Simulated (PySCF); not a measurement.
# Ways to converge the SCF of GaCl

The same problem is solved with other solver options, one edit a run.

Computed with PySCF 2.14.0. Level: each script names its method and basis.

2 further runs of the same task are left out: 2 that didn't finish.

### 1 Where the work starts

GaCl: 2 atoms, charge 0, spin multiplicity 1.

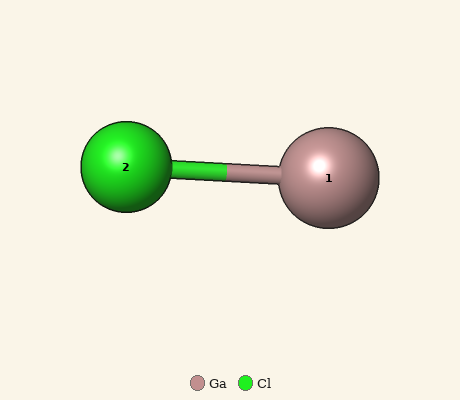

As it starts; gallium pink, chlorine green; atoms are numbered from 1 in the order of the file.

### 2 The base run

input.py reads:

```python
from pyscf import gto, scf, mcscf, mrpt

mol = gto.M(
    atom='Ga 0 0 0; Cl 0 0 2.175',
    basis='sbkjc',
    ecp={'Ga': 'sbkjc', 'Cl': 'sbkjc'},
    charge=0,
    spin=0,
    verbose=4,
)
mf = scf.RHF(mol)
mf.kernel()
mc = mcscf.CASSCF(mf, 2, 2)
mc.kernel()
mc.analyze()
mrpt.NEVPT(mc).kernel()
mf.dip_moment()
print('orbital energies (hartree):', mf.mo_energy[..., max(0, mol.nelec[1]-3):mol.nelec[0]+3].round(4))
```

Launch:

```
$ OMP_NUM_THREADS=1 python input.py
```

The log of this run is left out.

It gives: E(SCF) = -271.909062 Eh, 12 cycles, E(CAS) − E(SCF) = -0.01408 Eh, NEVPT2 = -0.40408 Eh, μ = 3.09 D (of the SCF density).

The bond length is a typed value, not an optimised one.

### 3 Level shift 0.1 hartree

Variant 1 changes level shift: none → 0.1 hartree.

input.py: that of step 2 with these lines changed.

```diff
@@ -11,2 +11,3 @@
 mf = scf.RHF(mol)
+mf.level_shift = 0.1
 mf.kernel()
```

Launch:

```
$ OMP_NUM_THREADS=1 python input.py
```

Log:

```text
PySCF version 2.14.0

[INPUT] verbose = 4
[INPUT] num. atoms = 2
[INPUT] num. electrons = 28
[INPUT] charge = 0
[INPUT] spin (= nelec alpha-beta = 2S) = 0
[INPUT] symmetry False subgroup None
[INPUT] Mole.unit = angstrom
[INPUT] Symbol           X                Y                Z      unit          X                Y                Z       unit  Magmom
[INPUT]  1 Ga     0.000000000000   0.000000000000   0.000000000000 AA    0.000000000000   0.000000000000   0.000000000000 Bohr   0.0
[INPUT]  2 Cl     0.000000000000   0.000000000000   2.175000000000 AA    0.000000000000   0.000000000000   4.110154320929 Bohr   0.0

nuclear repulsion = 35.7650804621793
number of shells = 15
number of NR pGTOs = 78
number of NR cGTOs = 39
basis = sbkjc
ecp = {'Ga': 'sbkjc', 'Cl': 'sbkjc'}

******** <class 'pyscf.scf.hf.RHF'> ********
method = RHF
initial guess = minao
damping factor = 0
level_shift factor = 0.1
DIIS = <class 'pyscf.scf.diis.CDIIS'>
diis_start_cycle = 1
diis_space = 8
diis_damp = 0
SCF conv_tol = 1e-09
SCF conv_tol_grad = None
SCF max_cycles = 50
direct_scf = True
direct_scf_tol = 1e-13
Set gradient conv threshold to 3.16228e-05
Initial guess from minao.
init E= -262.075090435831
  HOMO = 0.361365242647474  LUMO = 0.366564619279561  gap/eV = 0.14148
cycle= 1 E= -242.341301077459  delta_E= 19.7  |g|= 14.4  |ddm|= 9.24
  HOMO = -1.43911257110523  LUMO = -1.24449319057056  gap/eV = 5.29586
cycle= 2 E= -239.665879158726  delta_E= 2.68  |g|= 13.9  |ddm|= 13.3
  HOMO = -0.392414716099765  LUMO = -0.00134461473584792  gap/eV = 10.64156
cycle= 3 E= -270.605179680679  delta_E= -30.9  |g|=  3.3  |ddm|= 8.99
  HOMO = -0.12304075938069  LUMO = -0.00398249161003553  gap/eV = 3.23974
cycle= 4 E= -270.594762214846  delta_E= 0.0104  |g|= 2.26  |ddm|= 3.25
  HOMO = -0.376870347591893  LUMO = 0.0766252287753777  gap/eV = 12.34024
cycle= 5 E= -271.810707425824  delta_E= -1.22  |g|= 0.861  |ddm|= 1.54
  HOMO = -0.362315933023513  LUMO = 0.155173037188054  gap/eV = 14.08159
cycle= 6 E= -271.904315930803  delta_E= -0.0936  |g|= 0.08  |ddm|= 0.638
  HOMO = -0.349877451592508  LUMO = 0.146124062332456  gap/eV = 13.49689
cycle= 7 E= -271.908462572351  delta_E= -0.00415  |g|= 0.0243  |ddm|= 0.162
  HOMO = -0.356038070496843  LUMO = 0.140786857194742  gap/eV = 13.51929
cycle= 8 E= -271.908958727561  delta_E= -0.000496  |g|= 0.00817  |ddm|= 0.0494
  HOMO = -0.355339990732135  LUMO = 0.140250089435392  gap/eV = 13.48569
cycle= 9 E= -271.909054412586  delta_E= -9.57e-05  |g|= 0.00218  |ddm|= 0.0271
  HOMO = -0.35486069756432  LUMO = 0.140525628668467  gap/eV = 13.48015
cycle= 10 E= -271.909061213663  delta_E= -6.8e-06  |g|= 0.0005  |ddm|= 0.00768
  HOMO = -0.354845479277417  LUMO = 0.140554220510273  gap/eV = 13.48051
cycle= 11 E= -271.909061564573  delta_E= -3.51e-07  |g|= 0.000124  |ddm|= 0.00195
  HOMO = -0.354837609286798  LUMO = 0.140553331549083  gap/eV = 13.48027
cycle= 12 E= -271.909061584894  delta_E= -2.03e-08  |g|= 2.46e-05  |ddm|= 0.000566
  HOMO = -0.354837442946524  LUMO = 0.140553615762557  gap/eV = 13.48028
cycle= 13 E= -271.909061585644  delta_E= -7.51e-10  |g|= 4.81e-06  |ddm|= 0.000132
  HOMO = -0.354837766210895  LUMO = 0.0405537587553859  gap/eV = 10.75915
Extra cycle  E= -271.90906158567  delta_E= -2.59e-11  |g|= 1.84e-06  |ddm|= 2.32e-05
converged SCF energy = -271.90906158567

******** <class 'pyscf.mcscf.mc1step.CASSCF'> ********
CAS (1e+1e, 2o), ncore = 13, nvir = 24
max_cycle_macro = 50
max_cycle_micro = 4
conv_tol = 1e-07
conv_tol_grad = None
orbital rotation max_stepsize = 0.02
orbital rotation threshold for CI restart = 0.01
augmented hessian ah_max_cycle = 30
augmented hessian ah_conv_tol = 1e-12
augmented hessian ah_linear dependence = 1e-14
augmented hessian ah_level shift = 1e-08
augmented hessian ah_start_tol = 2.5
augmented hessian ah_start_cycle = 3
augmented hessian ah_grad_trust_region = 3
kf_trust_region = 3
kf_interval = 4
ci_response_space = 4
ci_grad_trust_region = 3
with_dep4 0
natorb = False
canonicalization = True
sorting_mo_energy = False
ao2mo_level = 2
internal_rotation = False
******** <class 'pyscf.fci.direct_spin1.FCISolver'> ********
max. cycles = 50
conv_tol = 1e-08
davidson only = False
linear dependence = 1e-12
level shift = 0.001
max iter space = 12
nroots = 1
pspace_size = 400
spin = None
CASCI E = -271.912502428658  S^2 = 0.0000000
Set conv_tol_grad to 0.000316228
macro iter   1 ( 21 JK    4 micro), CASSCF E = -271.920191760535  dE = -7.68933188e-03  S^2 = 0.0000000
               |grad[o]|=0.011  |grad[c]|=0.0138  |ddm|=0.0311  |maxRot[o]|=0.302
macro iter   2 ( 21 JK    4 micro), CASSCF E = -271.922590992323  dE = -2.39923179e-03  S^2 = 0.0000000
               |grad[o]|=0.0134  |grad[c]|=0.00319  |ddm|=0.00437  |maxRot[o]|=0.159
macro iter   3 ( 14 JK    4 micro), CASSCF E = -271.923032674522  dE = -4.41682199e-04  S^2 = 0.0000000
               |grad[o]|=0.00542  |grad[c]|=0.00273  |ddm|=0.000374  |maxRot[o]|=0.0711
macro iter   4 ( 11 JK    4 micro), CASSCF E = -271.923135231013  dE = -1.02556490e-04  S^2 = 0.0000000
               |grad[o]|=0.0027  |grad[c]|=0.000784  |ddm|=0.00121  |maxRot[o]|=0.0454
macro iter   5 (  6 JK    2 micro), CASSCF E = -271.923139261070  dE = -4.03005726e-06  S^2 = 0.0000000
               |grad[o]|=0.000597  |grad[c]|=4.5e-05  |ddm|=0.000297  |maxRot[o]|=0.0104
macro iter   6 (  3 JK    1 micro), CASSCF E = -271.923139267653  dE = -6.58360477e-09  S^2 = 0.0000000
               |grad[o]|=3.3e-05  |grad[c]|=8.44e-06  |ddm|=1.3e-05  |maxRot[o]|=0.000406
1-step CASSCF converged in   6 macro ( 76 JK  19 micro) steps
CASSCF canonicalization
Density matrix diagonal elements [1.94992026 0.05007974]
CASSCF energy = -271.923139267653
CASCI E = -271.923139267653  E(CI) = -1.20863568777861  S^2 = 0.0000000
Natural occ [1.94992026 0.05007974]
Natural orbital (expansion on meta-Lowdin AOs) in CAS space
               #1        #2
0 Ga 3s         -0.06507  -0.00000
0 Ga 4s          0.88151   0.00000
0 Ga 5s          0.25959   0.00000
0 Ga 6s          0.03581  -0.00000
0 Ga 3px        -0.00000   0.03043
0 Ga 3py        -0.00000  -0.08290
0 Ga 3pz         0.02460   0.00000
0 Ga 4px        -0.00000  -0.25973
0 Ga 4py        -0.00000   0.70764
0 Ga 4pz        -0.30430   0.00000
0 Ga 5px        -0.00000  -0.18515
0 Ga 5py         0.00000   0.50443
0 Ga 5pz        -0.10617  -0.00000
0 Ga 6px         0.00000  -0.07397
0 Ga 6py        -0.00000   0.20153
0 Ga 6pz        -0.04208   0.00000
0 Ga 3dxy       -0.05297   0.00000
0 Ga 3dyz       -0.00000   0.04501
0 Ga 3dz^2      -0.02639  -0.00000
0 Ga 3dxz        0.00000  -0.01652
0 Ga 3dx2-y2    -0.06243  -0.00000
0 Ga 4dxy       -0.01848   0.00000
0 Ga 4dyz        0.00000  -0.02020
0 Ga 4dz^2      -0.01522   0.00000
0 Ga 4dxz        0.00000   0.00741
0 Ga 4dx2-y2    -0.02178   0.00000
0 Ga 5dxy       -0.01885  -0.00000
0 Ga 5dyz       -0.00000  -0.15012
0 Ga 5dz^2      -0.02667  -0.00000
0 Ga 5dxz        0.00000   0.05510
0 Ga 5dx2-y2    -0.02222   0.00000
1 Cl 3s         -0.09053  -0.00000
1 Cl 4s         -0.03594   0.00000
1 Cl 3px        -0.00000   0.06819
1 Cl 3py        -0.00000  -0.18578
1 Cl 3pz         0.14540  -0.00000
1 Cl 4px        -0.00000   0.05073
1 Cl 4py         0.00000  -0.13821
1 Cl 4pz         0.05625   0.00000
<mo_coeff-mcscf|mo_coeff-hf>  1      1        0.99999831
<mo_coeff-mcscf|mo_coeff-hf>  2      2        0.67493047
<mo_coeff-mcscf|mo_coeff-hf>  2      3        0.73788132
<mo_coeff-mcscf|mo_coeff-hf>  3      2        0.73788119
<mo_coeff-mcscf|mo_coeff-hf>  3      3       -0.67493035
<mo_coeff-mcscf|mo_coeff-hf>  4      4        0.99999993
<mo_coeff-mcscf|mo_coeff-hf>  5      5        0.95453336
<mo_coeff-mcscf|mo_coeff-hf>  6      7        0.99750041
<mo_coeff-mcscf|mo_coeff-hf>  7      9        0.91898876
<mo_coeff-mcscf|mo_coeff-hf>  8      8        0.91898778
<mo_coeff-mcscf|mo_coeff-hf>  9      6        0.94756326
<mo_coeff-mcscf|mo_coeff-hf>  10     10       0.99816453
<mo_coeff-mcscf|mo_coeff-hf>  11     11       0.88760753
<mo_coeff-mcscf|mo_coeff-hf>  11     14       0.46038917
<mo_coeff-mcscf|mo_coeff-hf>  12     12       0.94993471
<mo_coeff-mcscf|mo_coeff-hf>  13     13       0.94994978
<mo_coeff-mcscf|mo_coeff-hf>  14     11      -0.45606431
<mo_coeff-mcscf|mo_coeff-hf>  14     14       0.88265090
<mo_coeff-mcscf|mo_coeff-hf>  15     15       0.88801928
<mo_coeff-mcscf|mo_coeff-hf>  15     20       0.40056729
<mo_coeff-mcscf|mo_coeff-hf>  16     16       0.99999495
<mo_coeff-mcscf|mo_coeff-hf>  17     17       0.99997811
<mo_coeff-mcscf|mo_coeff-hf>  18     15      -0.43683861
<mo_coeff-mcscf|mo_coeff-hf>  18     20       0.84778967
<mo_coeff-mcscf|mo_coeff-hf>  19     18       0.99990249
<mo_coeff-mcscf|mo_coeff-hf>  20     19       0.94322271
<mo_coeff-mcscf|mo_coeff-hf>  21     21       0.99990107
<mo_coeff-mcscf|mo_coeff-hf>  22     22       0.99999765
<mo_coeff-mcscf|mo_coeff-hf>  23     23      -0.60399660
<mo_coeff-mcscf|mo_coeff-hf>  23     24       0.79652980
<mo_coeff-mcscf|mo_coeff-hf>  24     23       0.79681952
<mo_coeff-mcscf|mo_coeff-hf>  24     24       0.60421629
<mo_coeff-mcscf|mo_coeff-hf>  25     25       0.66973441
<mo_coeff-mcscf|mo_coeff-hf>  25     26       0.74253546
<mo_coeff-mcscf|mo_coeff-hf>  26     25       0.74257144
<mo_coeff-mcscf|mo_coeff-hf>  26     26      -0.66976687
<mo_coeff-mcscf|mo_coeff-hf>  27     28       0.93521810
<mo_coeff-mcscf|mo_coeff-hf>  28     27       0.95005080
<mo_coeff-mcscf|mo_coeff-hf>  29     29       0.99998712
<mo_coeff-mcscf|mo_coeff-hf>  30     31       0.97473947
<mo_coeff-mcscf|mo_coeff-hf>  31     30       0.97512024
<mo_coeff-mcscf|mo_coeff-hf>  32     32       0.99999966
<mo_coeff-mcscf|mo_coeff-hf>  33     34       0.92334989
<mo_coeff-mcscf|mo_coeff-hf>  34     33       0.92328637
<mo_coeff-mcscf|mo_coeff-hf>  35     35       0.66199181
<mo_coeff-mcscf|mo_coeff-hf>  35     36       0.74951080
<mo_coeff-mcscf|mo_coeff-hf>  36     35       0.74951072
<mo_coeff-mcscf|mo_coeff-hf>  36     36      -0.66199173
<mo_coeff-mcscf|mo_coeff-hf>  37     37       0.99993093
<mo_coeff-mcscf|mo_coeff-hf>  38     38       0.99999991
<mo_coeff-mcscf|mo_coeff-hf>  39     39       1.00000000
** Largest CI components **
  [alpha occ-orbitals] [beta occ-orbitals]            CI coefficient
  [0]                  [0]                             0.987400693259
  [1]                  [1]                            -0.158239915801
 ** Mulliken pop on meta-lowdin orthogonal AOs  **
 ** Mulliken pop  **
pop of  0 Ga 3s           1.97377
pop of  0 Ga 4s           1.71773
pop of  0 Ga 5s           0.15546
pop of  0 Ga 6s           0.02844
pop of  0 Ga 3px          1.94947
pop of  0 Ga 3py          1.94998
pop of  0 Ga 3pz          1.95370
pop of  0 Ga 4px          0.16442
pop of  0 Ga 4py          0.18133
pop of  0 Ga 4pz          0.51112
pop of  0 Ga 5px          0.00869
pop of  0 Ga 5py          0.01945
pop of  0 Ga 5pz          0.07656
pop of  0 Ga 6px          0.04393
pop of  0 Ga 6py          0.04552
pop of  0 Ga 6pz          0.05266
pop of  0 Ga 3dxy         1.72212
pop of  0 Ga 3dyz         1.72429
pop of  0 Ga 3dz^2        1.72656
pop of  0 Ga 3dxz         1.72388
pop of  0 Ga 3dx2-y2      1.72196
pop of  0 Ga 4dxy         0.17936
pop of  0 Ga 4dyz         0.17866
pop of  0 Ga 4dz^2        0.17743
pop of  0 Ga 4dxz         0.17879
pop of  0 Ga 4dx2-y2      0.17937
pop of  0 Ga 5dxy         0.09842
pop of  0 Ga 5dyz         0.10410
pop of  0 Ga 5dz^2        0.09762
pop of  0 Ga 5dxz         0.10330
pop of  0 Ga 5dx2-y2      0.09852
pop of  1 Cl 3s           1.72597
pop of  1 Cl 4s           0.03039
pop of  1 Cl 3px          1.69923
pop of  1 Cl 3py          1.70534
pop of  1 Cl 3pz          1.62570
pop of  1 Cl 4px          0.13424
pop of  1 Cl 4py          0.13547
pop of  1 Cl 4pz          0.09705
 ** Mulliken atomic charges  **
charge of    0Ga =      0.15337
charge of    1Cl =     -0.15337
Mulliken spin population analysis on meta-Lowdin AOs:
 ** Mulliken pop on meta-lowdin orthogonal AOs  **
 ** Mulliken pop  **
pop of  0 Ga 3s           0.00000
pop of  0 Ga 4s          -0.00000
pop of  0 Ga 5s           0.00000
pop of  0 Ga 6s           0.00000
pop of  0 Ga 3px          0.00000
pop of  0 Ga 3py          0.00000
pop of  0 Ga 3pz          0.00000
pop of  0 Ga 4px         -0.00000
pop of  0 Ga 4py         -0.00000
pop of  0 Ga 4pz         -0.00000
pop of  0 Ga 5px          0.00000
pop of  0 Ga 5py          0.00000
pop of  0 Ga 5pz          0.00000
pop of  0 Ga 6px         -0.00000
pop of  0 Ga 6py         -0.00000
pop of  0 Ga 6pz         -0.00000
pop of  0 Ga 3dxy         0.00000
pop of  0 Ga 3dyz         0.00000
pop of  0 Ga 3dz^2        0.00000
pop of  0 Ga 3dxz         0.00000
pop of  0 Ga 3dx2-y2      0.00000
pop of  0 Ga 4dxy        -0.00000
pop of  0 Ga 4dyz        -0.00000
pop of  0 Ga 4dz^2       -0.00000
pop of  0 Ga 4dxz         0.00000
pop of  0 Ga 4dx2-y2      0.00000
pop of  0 Ga 5dxy         0.00000
pop of  0 Ga 5dyz         0.00000
pop of  0 Ga 5dz^2        0.00000
pop of  0 Ga 5dxz         0.00000
pop of  0 Ga 5dx2-y2      0.00000
pop of  1 Cl 3s           0.00000
pop of  1 Cl 4s          -0.00000
pop of  1 Cl 3px          0.00000
pop of  1 Cl 3py          0.00000
pop of  1 Cl 3pz         -0.00000
pop of  1 Cl 4px         -0.00000
pop of  1 Cl 4py         -0.00000
pop of  1 Cl 4pz          0.00000
 ** Mulliken atomic charges  **
charge of    0Ga =     21.00000
charge of    1Cl =      7.00000
spop of 0 Ga 3s         0.00000
spop of 0 Ga 4s        -0.00000
spop of 0 Ga 5s         0.00000
spop of 0 Ga 6s         0.00000
spop of 0 Ga 3px        0.00000
spop of 0 Ga 3py        0.00000
spop of 0 Ga 3pz        0.00000
spop of 0 Ga 4px       -0.00000
spop of 0 Ga 4py       -0.00000
spop of 0 Ga 4pz       -0.00000
spop of 0 Ga 5px        0.00000
spop of 0 Ga 5py        0.00000
spop of 0 Ga 5pz        0.00000
spop of 0 Ga 6px       -0.00000
spop of 0 Ga 6py       -0.00000
spop of 0 Ga 6pz       -0.00000
spop of 0 Ga 3dxy       0.00000
spop of 0 Ga 3dyz       0.00000
spop of 0 Ga 3dz^2      0.00000
spop of 0 Ga 3dxz       0.00000
spop of 0 Ga 3dx2-y2    0.00000
spop of 0 Ga 4dxy      -0.00000
spop of 0 Ga 4dyz      -0.00000
spop of 0 Ga 4dz^2     -0.00000
spop of 0 Ga 4dxz       0.00000
spop of 0 Ga 4dx2-y2    0.00000
spop of 0 Ga 5dxy       0.00000
spop of 0 Ga 5dyz       0.00000
spop of 0 Ga 5dz^2      0.00000
spop of 0 Ga 5dxz       0.00000
spop of 0 Ga 5dx2-y2    0.00000
spop of 1 Cl 3s         0.00000
spop of 1 Cl 4s        -0.00000
spop of 1 Cl 3px        0.00000
spop of 1 Cl 3py        0.00000
spop of 1 Cl 3pz       -0.00000
spop of 1 Cl 4px       -0.00000
spop of 1 Cl 4py       -0.00000
spop of 1 Cl 4pz        0.00000
Mulliken atomic spins:
spin of  0Ga =      0.00000
spin of  1Cl =      0.00000

******** <class 'pyscf.mrpt.nevpt2.NEVPT'> ********
NEVPT2 (1e+1e, 2o), ncore = 13, nvir = 24
root = 0
Natural occ [1.94992026 0.05007974]
Natural orbital (expansion on meta-Lowdin AOs) in CAS space
               #1        #2
0 Ga 3s         -0.06507  -0.00000
0 Ga 4s          0.88151   0.00000
0 Ga 5s          0.25959   0.00000
0 Ga 6s          0.03581  -0.00000
0 Ga 3px        -0.00000   0.03043
0 Ga 3py        -0.00000  -0.08290
0 Ga 3pz         0.02460   0.00000
0 Ga 4px        -0.00000  -0.25973
0 Ga 4py        -0.00000   0.70764
0 Ga 4pz        -0.30430   0.00000
0 Ga 5px        -0.00000  -0.18515
0 Ga 5py         0.00000   0.50443
0 Ga 5pz        -0.10617  -0.00000
0 Ga 6px         0.00000  -0.07397
0 Ga 6py        -0.00000   0.20153
0 Ga 6pz        -0.04208   0.00000
0 Ga 3dxy       -0.05297   0.00000
0 Ga 3dyz       -0.00000   0.04501
0 Ga 3dz^2      -0.02639  -0.00000
0 Ga 3dxz        0.00000  -0.01652
0 Ga 3dx2-y2    -0.06243  -0.00000
0 Ga 4dxy       -0.01848   0.00000
0 Ga 4dyz        0.00000  -0.02020
0 Ga 4dz^2      -0.01522   0.00000
0 Ga 4dxz        0.00000   0.00741
0 Ga 4dx2-y2    -0.02178   0.00000
0 Ga 5dxy       -0.01885  -0.00000
0 Ga 5dyz       -0.00000  -0.15012
0 Ga 5dz^2      -0.02667  -0.00000
0 Ga 5dxz        0.00000   0.05510
0 Ga 5dx2-y2    -0.02222   0.00000
1 Cl 3s         -0.09053  -0.00000
1 Cl 4s         -0.03594   0.00000
1 Cl 3px        -0.00000   0.06819
1 Cl 3py        -0.00000  -0.18578
1 Cl 3pz         0.14540  -0.00000
1 Cl 4px        -0.00000   0.05073
1 Cl 4py         0.00000  -0.13821
1 Cl 4pz         0.05625   0.00000
<CAS-nat-orb|mo-hf>  14     11      -0.45606431
<CAS-nat-orb|mo-hf>  14     14       0.88265090
<CAS-nat-orb|mo-hf>  15     15       0.88801928
<CAS-nat-orb|mo-hf>  15     20       0.40056729
Sr    (-1)',   E = -0.00000000000116
Si    (+1)',   E = 0.00000000007798
Sijrs (0)  ,   E = -0.36141591137031
Sijr  (+1) ,   E = -0.01390094935746
Srsi  (-1) ,   E = -0.01581957612620
Srs   (-2) ,   E = -0.00872773847128
Sij   (+2) ,   E = -0.00026358090779
Sir   (0)' ,   E = -0.00395387397632
Nevpt2 Energy = -0.404081630132545
Dipole moment(X, Y, Z, Debye): -0.00000, -0.00000, -3.08518
orbital energies (hartree): [-0.4442 -0.4442 -0.3548  0.0406  0.0406  0.132 ]
```

Wall time 1.6 s (1 thread of Intel Xeon 6975P-C, shared host).

Result: E(SCF) = -271.909062 Eh (no change), 13 cycles, E(CAS) − E(SCF) = -0.01408 Eh, NEVPT2 = -0.40408 Eh, μ = 3.09 D (of the SCF density).

Natural occupations of the active orbitals: 1.95, 0.05. All lie within 0.1 of a whole number.

[end of part 1 of 4]
